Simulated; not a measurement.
**Single-point calculation, with input and output: LaSeCl**

- system: LaSeCl (slab, 3 atoms in the cell)
- method: DFT, b3lyp, dispersion d3bj, plane waves, PAW

The run did not end well.

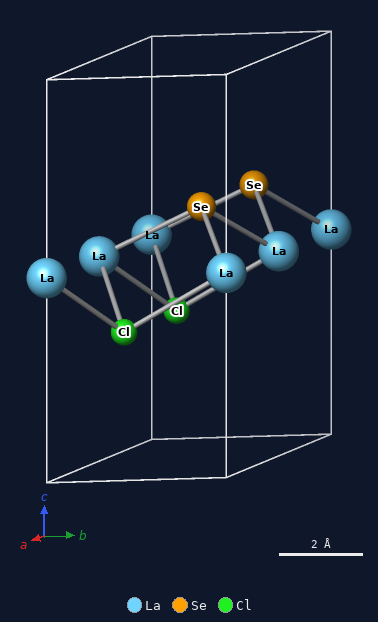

Fig. 1: The structure as given in the input (ball-and-stick view of the 2 × 1 repeat of the cell, with the vacuum cut short, seen slightly off an axis).

**The input**
```yaml
crystal:
  lattice:
    - [4.4827302365, 0.0, 0.0]
    - [-2.2413651182, 3.8821582631, 0.0]
    - [0.0, 0.0, 32.0]
  atoms:
    - { symbol: La, position: [0.0, 0.0, 0.502427801] }
    - { symbol: Se, position: [0.3333333333, 0.6666666667, 0.5433931174] }
    - { symbol: Cl, position: [0.6666666667, 0.3333333333, 0.4541790817] }
  periodic: [true, true, false]
kpoints:
  mp_grid: { grid: [6, 6, 1] }
hamiltonian:
  xc: b3lyp
  dispersion: d3bj
scf:
  occupations: { method: gaussian, width: 0.02 }
  mixing: { algorithm: broyden, beta: 0.1 }
output:
  forces: true
  eigenvalues: true
  stress: true
```

Run as:
```bash
dft run input.yaml --threads 2 --pin off --max-ram 5632MiB --backend cpu --events-out ev --progress --plain --runs-dir out
```

**Output**
```
Warning: output.stress: scf.convergence.dr2_threshold = 1e-7 eV (the SCF's general default) is looser than the 3e-10 eV advised for a printed stress (1e-10 eV for each atom of the cell: 3). What an SCF threshold leaves in a stress goes as its square root, and in the free energy as the threshold itself, and one threshold admits the most on a small cell: of the crystals measured, under no hybrid functional and no lock of the moments, on runs that ended without the residual-converged pass, on stresses that held no estimate of that error, the worst erred by over 100 MPa in a component at 1e-7 eV an atom and by under 5 at 1e-10. Set scf.convergence.dr2_threshold to 3e-10 eV or tighter. The threshold is an SCF's pass mark: one that does not reach it within its budget of iterations ends unconverged, or closes short of it on a stop that the run arms, and scf.convergence.dr2_threshold's page says what that costs each kind of run
Warning: output.stress: scf.exx.energy_threshold = 1e-6 eV is looser than the 3e-8 eV advised for a stress under a hybrid functional (1e-8 eV for each atom of the cell: 3). Every SCF of the exchange loop can meet its threshold on dr2 while the loop round them stops early: no threshold on dr2 bounds what that leaves in the stress. Set scf.exx.energy_threshold to 3e-8 eV or tighter. The threshold is the loop's pass mark: a loop that does not reach it within its budget of cycles ends unconverged, and scf.exx.energy_threshold's page has the law
Engine: dft, aarch64-unknown-linux-gnu
Pseudopotentials: kind: paw
Pseudopotential: La, paw, valence charge 11, recommended cutoff 420 eV (normal), La.paw
Pseudopotential: Se, paw, valence charge 16, recommended cutoff 420 eV (normal), Se.paw
Pseudopotential: Cl, paw, valence charge 7, recommended cutoff 420 eV (normal), Cl.paw
Functional definition: B3LYP
  parameter a0 = 0.2
  parameter ax = 0.72
  parameter ac = 0.81
  exchange = (1 - a0 - ax)*slater_x + ax*b88_x + a0*exact_x
  correlation = (1 - ac)*vwn_rpa_c + ac*lyp_c
Crystal: 3 atoms, lattice volume = 556.885 Å³
Basis set: ecut = 420 eV, 10901 PW (Γ), exchange–correlation on 60×60×432 points (8 copies of the dense FFT grid, shifted against one another)
Bands: 21, of which v1, the nominal top of the filled ones, is band 17 counted from 1 (16 counted from 0)
Symmetry: 6 space group operations
Space group: P3m1 (ITA 156), of the structure as read, at distance tolerance 8.2e-5 Å
k-points: 7 of 36 (time reversal used)
Non-local potential: La, projectors of the file, l = 0: 3, l = 1: 2, l = 2: 2, l = 3: 3
Non-local potential: Se, projectors of the file, l = 0: 2, l = 1: 2, l = 2: 3, l = 3: 1
Non-local potential: Cl, projectors of the file, l = 0: 2, l = 1: 2, l = 2: 2
PAW form: soft (Blöchl's): semilocal exchange-correlation on the pseudo side does not see the compensation charge
PAW frozen core: La, regenerated for the run's functional, and the local potential with it (the file was generated under x = pbe(κ = 0.804, μ = 0.2195149727645171), c = pbe(β = 0.06672455060314922))
PAW frozen core: Se, regenerated for the run's functional, and the local potential with it (the file was generated under x = pbe(κ = 0.804, μ = 0.2195149727645171), c = pbe(β = 0.06672455060314922))
PAW frozen core: Cl, regenerated for the run's functional, and the local potential with it (the file was generated under x = pbe(κ = 0.804, μ = 0.2195149727645171), c = pbe(β = 0.06672455060314922))
PAW one-centre angular grid: La, 590 points (default); XC on 64 Gauss nodes
PAW one-centre angular grid: Se, 590 points (default); XC on 64 Gauss nodes
PAW one-centre angular grid: Cl, 110 points (default); XC on 64 Gauss nodes
Initial density: superposition of atomic densities (neutral atoms: chi_scale 0, normalization atom), corrected by the library's trained network
Initial wavefunctions: pseudopotential atomic-orbital guess
Functional: x = 0.1 slater + 0.9 b88, c = 0.19 vwn_rpa + 0.81 lyp, warm-up for x = 0.08 slater + 0.72 b88 + 0.2 exact, c = 0.19 vwn_rpa + 0.81 lyp
SCF iter   1: F=—  HF=-12831.675997 eV  |F-HF|=—  |Δ(HF+E_count)|=         —  Δρ=2.33e-3  dr2=6.60e-2  ethr=1.77e-3  ⟨swp⟩=5.9  Hψ=698  notcnv=0
preconditioner: auto → none  [insulator: Δε(μ)=3.221 eV  Ē_g=10.469 eV  σ=0.020 eV  W_gap=1.00  n_scr=46 (ndim 8)  ℏωp=7.4 eV  f_vac=0.797  D(μ)=0.00/eV (n_scr^D=0)]
SCF iter   2: F=—  HF=-12831.676302 eV  |F-HF|=—  |Δ(HF+E_count)|=   3.05e-4  Δρ=1.69e-3  dr2=2.33e-2  ethr=1.94e-4  ⟨swp⟩=5.0  Hψ=430  notcnv=0  κ⁻¹=1.0e0(r=1)
SCF iter   3: F=—  HF=-12831.674087 eV  |F-HF|=—  |Δ(HF+E_count)|=   2.22e-3  Δρ=1.04e-3  dr2=4.89e-3  ethr=6.85e-5  ⟨swp⟩=7.3  Hψ=400  notcnv=0  defer=2  κ⁻¹=3.4e-2(r=2)
SCF iter   4: F=—  HF=-12831.673999 eV  |F-HF|=—  |Δ(HF+E_count)|=   8.84e-5  Δρ=9.05e-4  dr2=3.49e-3  ethr=1.44e-5  ⟨swp⟩=7.0  Hψ=390  notcnv=0  defer=16  κ⁻¹=5.0e-3(r=3)
SCF iter   5: F=-12831.674059 eV  HF=-12831.674050 eV  |F-HF|=8.44e-6  |Δ(HF+E_count)|=   5.12e-5  Δρ=3.47e-4  dr2=9.04e-4  ethr=1.03e-5  ⟨swp⟩=7.3  Hψ=492  notcnv=0  defer=16
SCF 1 stopped early in 5 iterations: F = -12831.674059 eV  dr2 = 9.04e-4
  greatest PAW one-centre occupation: 1.000 electrons in one spin orbital (limit 2), on the Se atom at site 1 (counted from 0), in its partial waves of l = 2
Initial density: handed on by an earlier stage of this run
Initial wavefunctions: those handed on with the density
Functional: x = 0.08 slater + 0.72 b88 + 0.2 exact, c = 0.19 vwn_rpa + 0.81 lyp
Exchange kernel: α = 0.2000, full range, Wigner–Seitz truncation, v(0) = 25249.9484 eV·Å³, q-mesh 6×6×1, nearest image of the exchange supercell L = 26.90 Å, pair-density grid 20×20×135, without the augmentation charges, whose exchange is taken in its separable form by FFT convolution over the k-point mesh (sized by the pseudopotential files, 27×27×216 at the most)
Frozen-core exchange: fock
SCF iter   1: F=—  HF=-12837.742881 eV  |F-HF|=—  |Δ(HF+E_count)|=         —  Δρ=2.39e-3  dr2=9.91e-2  ethr=2.66e-5  ⟨swp⟩=18.1  Hψ=967  notcnv=3
preconditioner: auto → none  [insulator: Δε(μ)=5.084 eV  Ē_g=9.020 eV  σ=0.020 eV  W_gap=1.00  n_scr=46 (ndim 8)  ℏωp=5.9 eV  f_vac=0.796  D(μ)=0.00/eV (n_scr^D=0)]
Step cancelled. What follows is not a result of the run: it is the report of the last solve that finished, which stopped early after 5 SCF iterations.
Free energy (F): -12831.674059 eV
Harris-Foulkes:  -12831.674050 eV  (|F-HF|=8.44e-6)
Internal energy: -12831.674059 eV  (E = F + TS)
E sigma→0 (E₀):  -12831.674059 eV
Fermi energy:    -4.844815 eV
--- Per-component energies (eV) ---
  E_band       = -888.579543
  E_kinetic    = 472.104754
  E_local      = -43143.692562  (includes V_loc(G=0)·N_el)
  E_nonlocal   = -470.908854
  E_hartree    = 21231.614715
  E_xc         = -350.742378
  E_vxc        = -365.130049  (∫ρ·V_xc dr)
  E_paw        = -8014.237727  (= ΣΔE_a)
  E_vpaw       = 155.381719  (= ΣTr[D̂ρ^β])
  E_aug_tail   = -0.000515  (compensation charges beyond the density's cutoff)
  E_ewald      = 17445.886531
  E_disp       = -1.089236  (pairwise vdW)
  E_core_change = -0.608787  (= ΣΔE_core)
  E_smearing   = -0.000000  (= −TS)
  E_closure    = 0.000000  (closes the sum)
  Σ components = -12831.674059   (vs F -12831.674059, Δ=0.00e0)
End of that report.
Error: SIGTERM received: cancelled by the caller after 1 completed SCF iterations
```

**What the run reported**

- outcome: stopped at the time limit
- hardware: 2 threads of Arm Neoverse V1, 24 GiB of memory available, shared host
- wall time: 53 s (CPU time 1.7 min)
- peak memory: 3.9 GiB

**What went wrong**

Settings chosen away from the usual ones: hamiltonian.xc set to b3lyp (from pbe); scf.mixing.algorithm set to broyden; scf.mixing.beta set to 0.1; basis.ecutwfc removed. The run was cut off by its time limit, so the output is incomplete. The program warns: the exchange loop's threshold is looser than advised for the stress; the SCF threshold is looser than advised for the printed stress.
